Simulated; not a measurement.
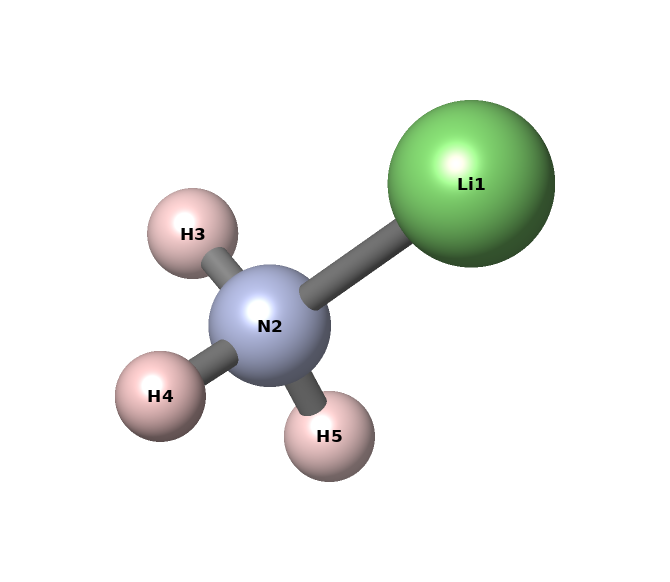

The atoms are numbered. The species has charge +1 and is a spin singlet. Computed geometry: PBE0-D4/def2-TZVP optimisation. No frequency run is at hand to confirm it as a minimum.

Question: How are the neighbours of atom 2 arranged?

Answer: N2 has 4 neighbours (Li1 at 1.96, H3 at 1.02, H4 at 1.02, H5 at 1.02 Å); the arrangement is tetrahedral.

Run time: the PBE0-D4/def2-TZVP run behind this (5 atoms in its input) took 2.8 s on 2 threads of Arm Neoverse V2. The host was shared with other jobs. The program was a development build.
